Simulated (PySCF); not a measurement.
## Electronic structure of C₄H₁₁NSi (SMILES [H]/N=C\[SiH2]C(C)C) in real space

Input

```
{"job": {"kind": "nmr", "xc": "PBE0", "basis": "pcSseg-1"}, "charge": 0, "multiplicity": 1}
C     -0.778872     1.174177     0.803998
C     -0.789960     0.113072    -0.296310
C     -1.999368    -0.803874    -0.134830
Si     0.834966    -0.891427    -0.323955
C      2.255645     0.326560    -0.688380
N      3.230466     0.647532     0.040287
H     -1.694089     1.764851     0.775102
H     -0.710245     0.708780     1.785657
H      0.066444     1.850153     0.686385
H     -0.894253     0.632527    -1.256378
H     -2.042919    -1.532754    -0.941015
H     -2.924300    -0.227684    -0.143935
H     -1.948097    -1.344198     0.808143
H      1.078265    -1.529674     0.976364
H      0.810602    -1.892203    -1.395273
H      2.240119     0.835307    -1.653453
H      3.258599     0.180887     0.947683
```

Command:

```sh
OMP_NUM_THREADS=1 python probes_run.py task.json out
```

Geometry: GFN2-xTB.

Theory: PBE0/pcSseg-1, SCF density, gas phase, non-relativistic (PySCF 2.14.0).

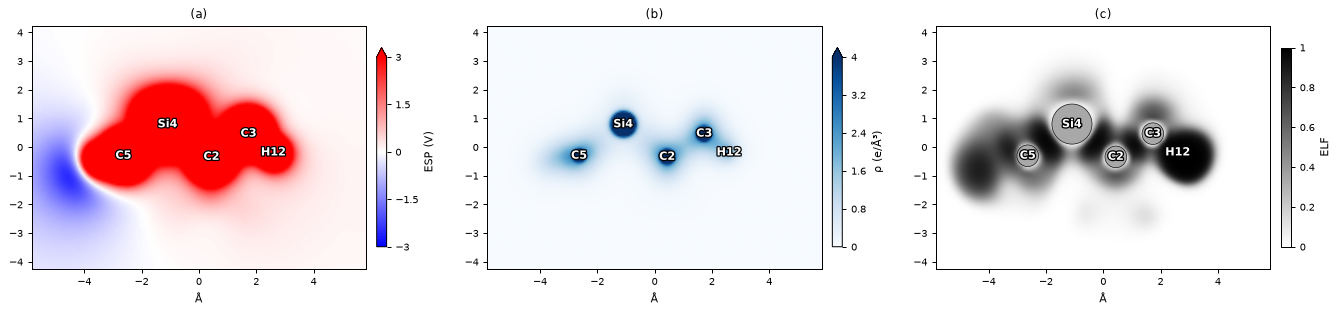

Figure 1. (a) molecular electrostatic potential; (b) electron density; (c) ELF on the plane of atoms C3, C2 and Si4. Grey discs cover the atomic cores in the ELF map.

Interpret the plot.

Answer.
- The plane passes through C, Si and H nuclei.
- C–C (1.53 Å): the density is about 1.6 e/Å³ at the midpoint; the ELF peaks at about 0.95 between the atoms, as expected for a shared electron pair.
- C–Si (1.91 Å): the density is about 0.92 e/Å³ at the midpoint; the ELF peaks at about 1 between the atoms, as expected for a covalent bond.
- C–H (1.09 Å): ρ at the midpoint is about 2 e/Å³; the ELF climbs to about 1 towards the hydrogen, as it does in any bond to H: an ordinary covalent bond to hydrogen.
- The ELF also peaks beside N6, away from the bonds: lone-pair regions.
- In this plane, outside the dense part of the molecule, the potential is most negative (−2.5 V) near N6, which lies off the plane.

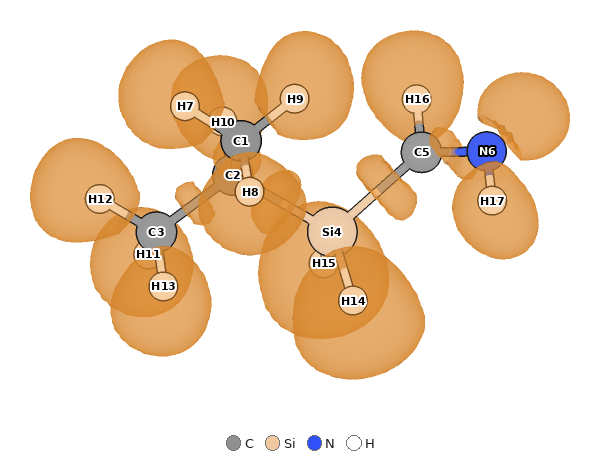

Figure 2. Isosurface of the ELF at 0.85 (orange), seen at an oblique angle. Only the valence region is drawn (cores and ρ < 0.01 e/Å³ removed).

Where are the electrons localised?

Answer. The ELF exceeds this value in two regions between bonded C–C atoms (shared pairs), one region between bonded C–N atoms (shared pairs), two regions between bonded C–Si atoms (shared pairs), eleven regions around hydrogen nuclei and one lobe on N, pointing away from the bonds (lone pairs). Along the contacts the grid gives the following. C–N (1.26 Å): the ELF peaks at about 0.90 between the atoms; a multiple bond.

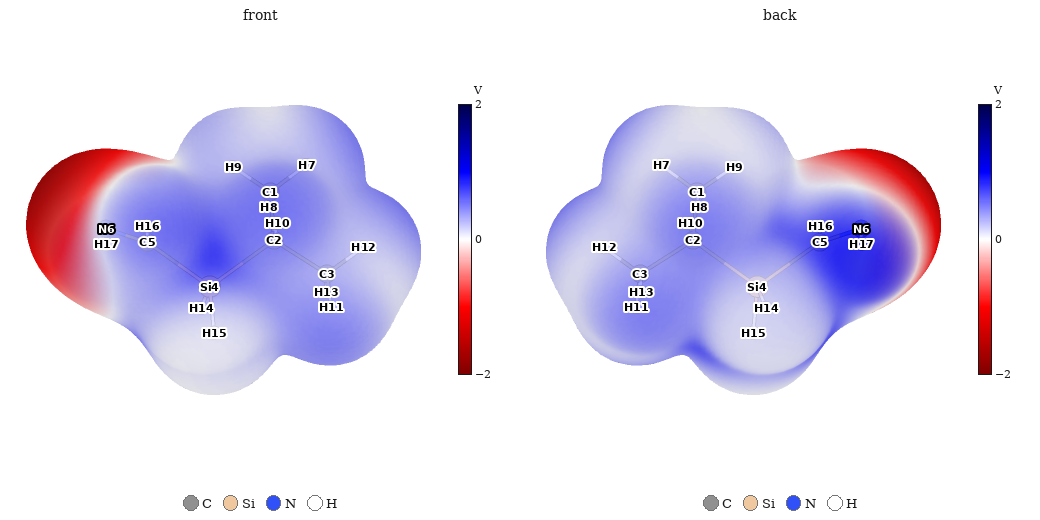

Figure 3. The molecular electrostatic potential painted on the density surface at 0.001 e/bohr³, seen from the front and from behind; red is negative and blue positive.

Which sites attract a positive test charge, and which a negative one?

Answer. A positive charge is drawn to the negative regions and a negative charge to the positive ones. The most negative region (about −1.7 V, or −39 kcal/mol for a unit charge) lies over N6, the most positive (about +1.0 V, or +23 kcal/mol for a unit charge) over H17. N6 is a likely acceptor of a hydrogen bond.

The PBE0/pcSseg-1 NMR shielding run behind this (17 atoms in its input) took 49 s of wall time on one thread of Arm Neoverse N1, with a peak memory of 0.75 GiB. The host was shared with other jobs, which can slow a run.
